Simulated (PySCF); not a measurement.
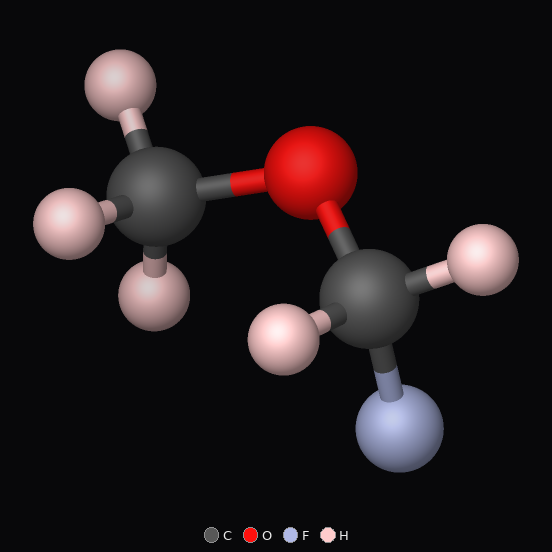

Ball-and-stick drawing of a structure. Every bond is drawn as one stick, whatever its order.

Computed geometry: PBE0-D3(BJ)/def2-SVP optimisation. No frequency run is at hand to confirm it as a minimum.

Describe the molecule.

It has 9 atoms: 2 carbon, 5 hydrogen, 1 fluorine and 1 oxygen (C₂H₅FO). As SMILES it reads `COCF`. It has no ring. Among its groups: ether, C–F bond. This geometry has C1 symmetry. Coordination: 2 C tetrahedral; 1 O bent.

Time and hardware: the PBE0-D3(BJ)/def2-SVP geometry optimisation behind this (9 atoms in its input) needed 12 s on one thread (processor not recorded).
